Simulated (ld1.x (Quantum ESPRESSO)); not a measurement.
Pseudopotential generation for H

Hydrogen (H, Z = 1), core none, reference valence 1s1, valence charge 1. Computed at this level: TM potential, PBE, non-relativistic, made with ld1.x (Quantum ESPRESSO) 7.5.

The input:
```
 &input
   title='H', zed=1., rel=0, dft='PBE', iswitch=3,
   config='1s1 2p-2',
   nld=2, rlderiv=1.25, eminld=-2.0, emaxld=5.0, deld=0.02
 /
 &inputp
   pseudotype=2, tm=.true., lloc=0,
   nlcc=.false.,
   file_pseudopw='H.UPF', file_wfcaegen='ae.wfc', file_wfcncgen='nc.wfc', file_beta='beta', file_chi='chi'
 /
2
2P  2  1  -2.00   0.25  1.12  1.12  0.0
1S  1  0   1.00   0.00  0.80  0.80  0.0
 &test
   configts(1)='1s1'
 /
```

Input of the test run:
```
 &input
   title='H', zed=1., rel=0, dft='PBE', iswitch=2,
   config='1s1 2p-2'
 /
 &test
   file_pseudo='H.UPF', nconf=2,
   configts(1)='1s1',
   configts(2)='1s0.5'
 /
```

Launched with:
```bash
ld1.x < H.in > H.out
```

Log:
```
     Program LD1 v.7.5
     --------------------------- All-electron run ----------------------------

     H

     atomic number is  1.00
     dft =PBE   lsd =0 sic =0 latt =0  beta=0.20 tr2=1.0E-14
     Exchange-correlation= PBE
                           (   1   4   3   4   0   0   0)
     mesh = 929 r(mesh) =  99.48432 a.u. xmin = -7.00 dx = 0.01250
     1 Ry =  13.60569312 eV

     n l     nl                  e(Ry)          e(Ha)          e(eV)
     1 0     1S 1( 1.00)        -0.4772        -0.2386        -6.4927

     final scf error:  4.0E-17 reached in  43 iterations

     Etot =      -0.917874 Ry,      -0.458937 Ha,     -12.488311 eV

     Ekin =       0.894488 Ry,       0.447244 Ha,      12.170135 eV
     Encl =      -1.889246 Ry,      -0.944623 Ha,     -25.704507 eV
     Eh   =       0.579617 Ry,       0.289809 Ha,       7.886098 eV
     Exc  =      -0.502733 Ry,      -0.251367 Ha,      -6.840036 eV

     normalization and overlap integrals

     s(1S/1S) =  1.000000  <r> =   1.6358  <r2> =    3.6635  r(max) =   1.0253

     ------------------------ End of All-electron run ------------------------

     --------------------- Generating NC pseudopotential ---------------------

      Generating local pot.: lloc=0, matching radius rcloc =   0.8000

      Wfc   2P  rcut= 1.133  Using Troullier-Martins method

     ------------------- End of pseudopotential generation -------------------

     --------------------------- All-electron run ----------------------------

     H

     atomic number is  1.00
     dft =PBE   lsd =0 sic =0 latt =0  beta=0.20 tr2=1.0E-14
     Exchange-correlation= PBE
                           (   1   4   3   4   0   0   0)
     mesh = 929 r(mesh) =  99.48432 a.u. xmin = -7.00 dx = 0.01250
     1 Ry =  13.60569312 eV

     n l     nl                  e(Ry)          e(Ha)          e(eV)
     1 0     1S 1( 1.00)        -0.4772        -0.2386        -6.4927

     final scf error:  4.0E-17 reached in  43 iterations

     Etot =      -0.917874 Ry,      -0.458937 Ha,     -12.488311 eV

     Ekin =       0.894488 Ry,       0.447244 Ha,      12.170135 eV
     Encl =      -1.889246 Ry,      -0.944623 Ha,     -25.704507 eV
     Eh   =       0.579617 Ry,       0.289809 Ha,       7.886098 eV
     Exc  =      -0.502733 Ry,      -0.251367 Ha,      -6.840036 eV

     normalization and overlap integrals

     s(1S/1S) =  1.000000  <r> =   1.6358  <r2> =    3.6635  r(max) =   1.0253

     ------------------------ End of All-electron run ------------------------

     Computing logarithmic derivative in   1.24454
     Computing logarithmic derivative in   1.24454
     Computing the partial wave expansion
       no projector for channel:   0
     R is outside the sphere for l=    1 j= 0.00

     ---------------------- Testing the pseudopotential ----------------------

     H

     atomic number is  1.00   valence charge is  1.00
     dft =PBE   lsd =0 sic =0 latt =0  beta=0.20 tr2=1.0E-14
     mesh = 929 r(mesh) =  99.48432 xmin = -7.00 dx = 0.01250

     n l     nl             e AE (Ry)        e PS (Ry)    De AE-PS (Ry)
     1 0     1S   1( 1.00)       -0.47720       -0.47720        0.00000

     eps = 2.4E-15  iter = 12

     Etot =      -0.917874 Ry,      -0.458937 Ha,     -12.488311 eV
     Etotps =    -0.917725 Ry,      -0.458863 Ha,     -12.486290 eV

     Ekin =       0.885028 Ry,       0.442514 Ha,      12.041425 eV
     Encl =      -1.879831 Ry,      -0.939915 Ha,     -25.576403 eV
     Ehrt =       0.579457 Ry,       0.289729 Ha,       7.883916 eV
     Ecxc =      -0.502380 Ry,      -0.251190 Ha,      -6.835227 eV

     ---------------------- End of pseudopotential test ----------------------
```

Output of the test run (extracts):
```
     ---------------------- Testing the pseudopotential ----------------------

     H

     atomic number is  1.00   valence charge is  1.00
     dft =PBE   lsd =0 sic =0 latt =0  beta=0.20 tr2=1.0E-14
     mesh = 929 r(mesh) =  99.48432 xmin = -7.00 dx = 0.01250

     n l     nl             e AE (Ry)        e PS (Ry)    De AE-PS (Ry)
     1 0     1S   1( 1.00)       -0.47720       -0.47720       -0.00000

     eps = 2.5E-15  iter = 12

     Etot =      -0.917874 Ry,      -0.458937 Ha,     -12.488311 eV
     Etotps =    -0.917725 Ry,      -0.458863 Ha,     -12.486290 eV

     Ekin =       0.885028 Ry,       0.442514 Ha,      12.041425 eV
     Encl =      -1.879831 Ry,      -0.939915 Ha,     -25.576403 eV
     Ehrt =       0.579457 Ry,       0.289729 Ha,       7.883916 eV
     Ecxc =      -0.502380 Ry,      -0.251190 Ha,      -6.835227 eV

     ---------------------- End of pseudopotential test ----------------------

     ---------------------- Testing the pseudopotential ----------------------

     H

     atomic number is  1.00   valence charge is  1.00
     dft =PBE   lsd =0 sic =0 latt =0  beta=0.20 tr2=1.0E-14
     mesh = 929 r(mesh) =  99.48432 xmin = -7.00 dx = 0.01250

     n l     nl             e AE (Ry)        e PS (Ry)    De AE-PS (Ry)
     1 0     1S   1( 0.50)       -0.93202       -0.93194       -0.00008

     eps = 5.9E-15  iter =  8

     Etot =      -0.567894 Ry,      -0.283947 Ha,      -7.726585 eV
     Etotps =    -0.567758 Ry,      -0.283879 Ha,      -7.724742 eV
     dEtot_ae =       0.349980 Ry
     dEtot_ps =       0.349967 Ry,   Delta E=       0.000013 Ry

     Ekin =       0.552800 Ry,       0.276400 Ha,       7.521228 eV
     Encl =      -1.051169 Ry,      -0.525584 Ha,     -14.301882 eV
     Ehrt =       0.165056 Ry,       0.082528 Ha,       2.245697 eV
     Ecxc =      -0.234445 Ry,      -0.117222 Ha,      -3.189786 eV

     ---------------------- End of pseudopotential test ----------------------
```

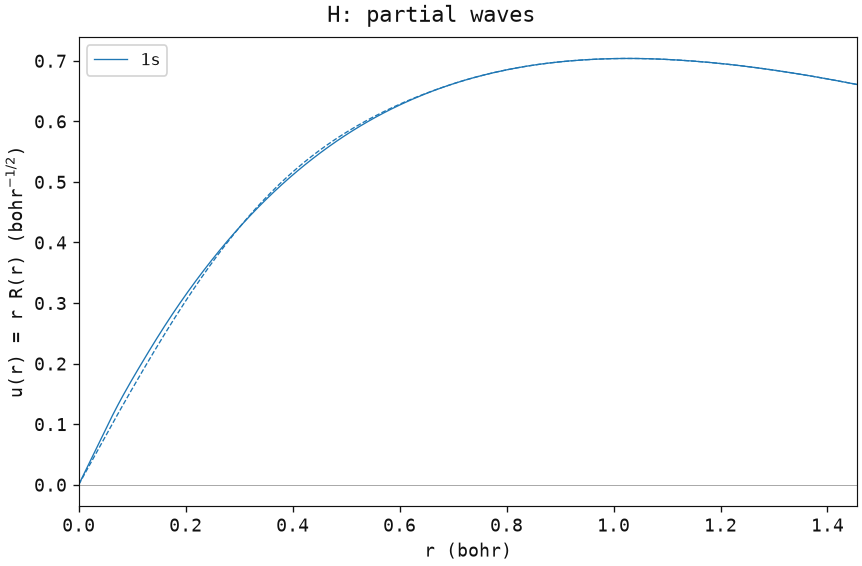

Fig. 1: Partial waves u(r) = r R(r), all-electron (solid) and pseudo (dashed). Reference configuration 1s1.

- Matching radii: 1s at 0.80 bohr. The curves merge smoothly, so the plot gives these only roughly.
- Nodes of the pseudo-waves: 1s has no node.
- Cutoffs needed: 30 Ry (loose) and 70 Ry (tight), as the cutoffs, on a coarse ladder, from which the occupation-weighted sum of valence levels, in a spherical-Bessel basis at the reference potential, stays within 10 and 1 mRy of its value at 400 Ry.

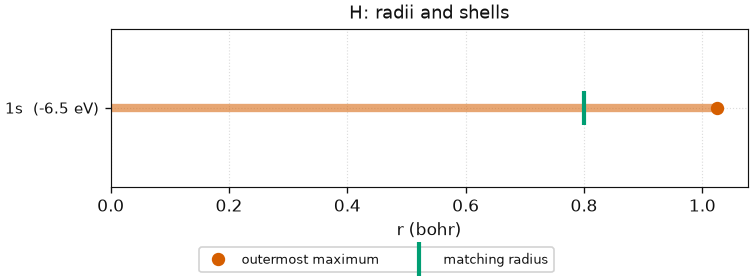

Fig. 2: Outer shells of the all-electron reference atom: each bar runs from the outermost node (or the nucleus) to the outermost maximum of u(r); the tick is the radius chosen for the pseudo-wave. Shells without a tick have no pseudo-wave of their own. Levels, nodes and maxima are from ld1.x, non-relativistic.

- Radii against the shells: 1s: 0.80 bohr, inside the maximum.

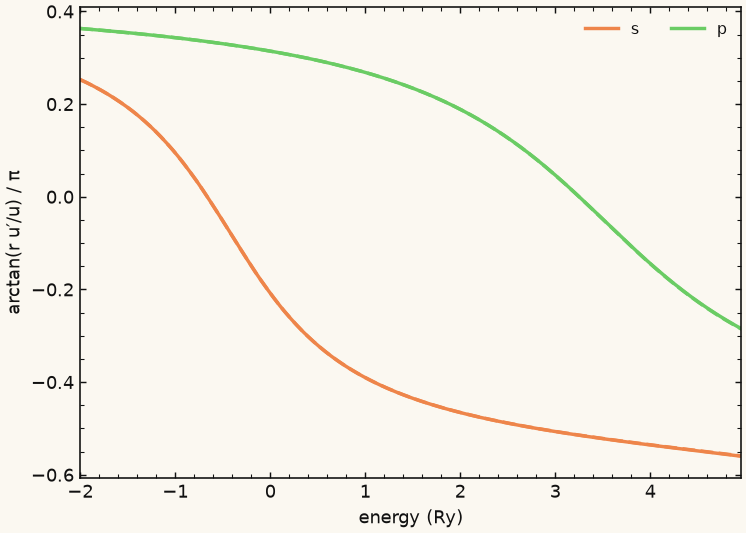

Fig. 3: Unwrapped phase arctan(r u′/u) in units of π against energy, all-electron (solid) and pseudo (dashed); the pseudo phase is matched to the all-electron one at the reference energy. Here u = r R(r).

- Range over which the phases agree within 0.05 rad: s: over the whole range drawn; p: over the whole range drawn.
- Ghost states: the plot shows none: the two phases stay within 0.01 rad of each other in all channels drawn. The separate test gives: no ghost state below the valence levels in the p, s, d, f channels.

Key numbers:

- outcome: generated
- cutoffs needed: 30 Ry and 70 Ry (the cutoffs, on a coarse ladder, from which the occupation-weighted sum of valence levels, in a spherical-Bessel basis at the reference potential, stays within 10 and 1 mRy of its value at 400 Ry); ghost states and empty shells don't enter this sum
- ghost test: no ghost state below the valence levels in the p, s, d, f channels (spherical-Bessel basis up to 400 Ry, 20 bohr box)
- range over which the phases arctan(r u′/u) at the test radius agree within 0.05 rad (a looser test near the poles than one of phase shifts): s: over the whole range computed; p: over the whole range computed
- hardware: 1 CPU thread, shared host
- wall time: 1.3 s
